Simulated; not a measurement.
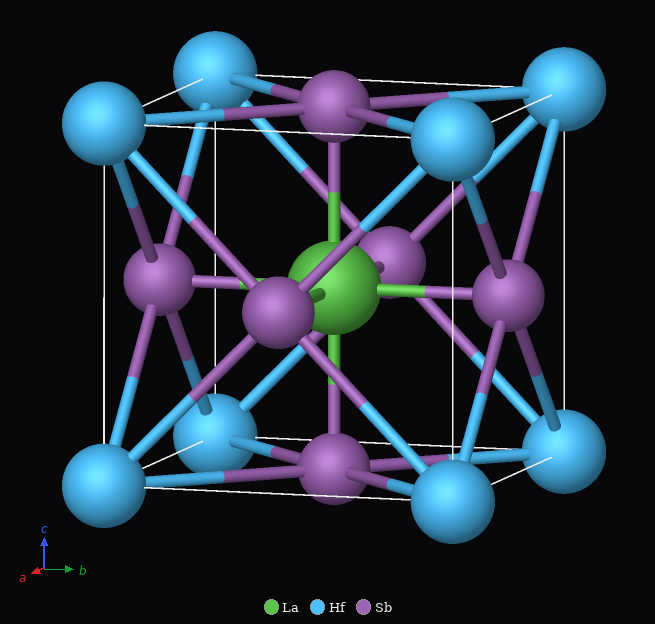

We look at a ball-and-stick model of the crystal slightly off an axis. Atoms at the boundary of the conventional unit cell (the box) are drawn once for each face, edge or corner they touch. Cell: a = 5.86 Å, b = 5.86 Å, c = 5.86 Å, α = 90.00°, β = 90.00°, γ = 90.00°.

The initial geometry was a structure type filled with these elements by a generator (whether the compound takes this form wasn't checked). Earlier steps of the study may have refined or changed the cell and positions. It went into a calculation with the program.

**What structure is drawn here?**

The structure is one of LaHfSb₃. Space group: Pm-3m (No. 221). Lattice: primitive cubic. With Z = 1, the cell contains 1 La, 1 Hf, 3 Sb. About every La there are six Sb in an octahedral arrangement at about 2.9 Å. Around each Hf lie twelve Sb in a cuboctahedral arrangement at about 4.1 Å. About every Sb there are four Hf and two La in a distorted octahedral arrangement (about 4.1 Å to Hf, 2.9 Å to La). The bonds build a three-dimensional framework.

Computational set-up: DFT PBE, scalar-relativistic, plane waves, PAW, a cutoff energy of 420 eV, k-point mesh 6×6×6, Gaussian smearing of 0.1 eV, no spin polarisation.

**Does it come out as a metal, or with a gap?**

A metal: bands cross the Fermi level.

**How charged are the atoms, by the Bader scheme?**

La +1.12 e; Hf +0.74 e; Sb -0.62 e.

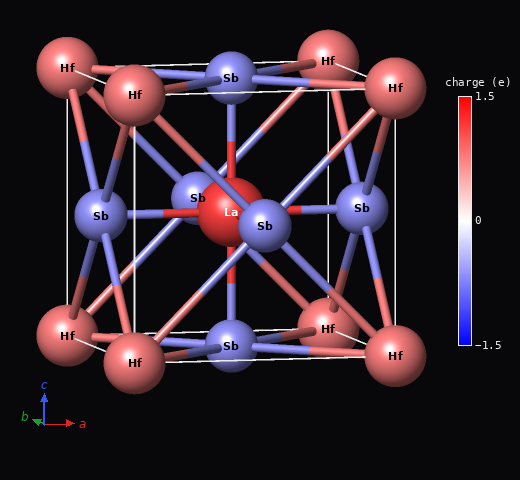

The atoms coloured by those charges. The run's cell of 5 atoms is drawn.

**Does this geometry sit at a stationary point of the energy?**

Yes. All forces vanish to within 0.01 eV/Å. The pressure is 0.0 GPa, close to zero.

The PBE single point behind this (5 atoms in its input) needed 81 s of wall time on one thread of Arm Neoverse V1, with a peak memory of 0.76 GiB. Launch command: `dft run input.yaml --threads 1 --pin off --max-ram 2048MiB --backend cpu --events-out ev --progress --plain --runs-dir out`. The host was shared, and the program was a development build.
